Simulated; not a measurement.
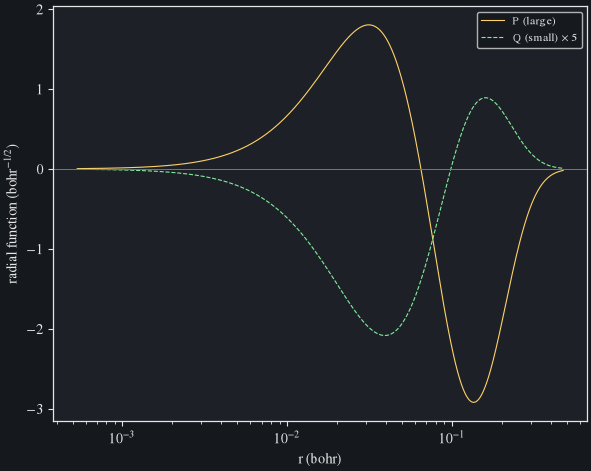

System: the Pu⁷³⁺ ion, configuration [Ar] 3d3 (3d3/2: 3). The calculation used the in-house radial solver at this level: Dirac Kohn-Sham, BLYP, spin-unpolarised, spherical densities, finite nucleus.

The plot shows the large and small radial components of one occupied spinor.

Which spinor (n, l, j) is it?

It is 3p3/2. The spinor has κ = −2: the large component has l = 1 and 1 radial node (r = 0.0648 bohr), the small one has l = 2. The small component carries 1.1 % of the norm; ⟨r⟩ = 0.143 bohr and the eigenvalue is −9639 eV. The nodes of P give n − l − 1 and its extent picks the shell; Q has as many nodes as P for κ < 0 and one more for κ > 0.

The run behind this took 0.07 s (wall time) on one thread (processor not recorded).
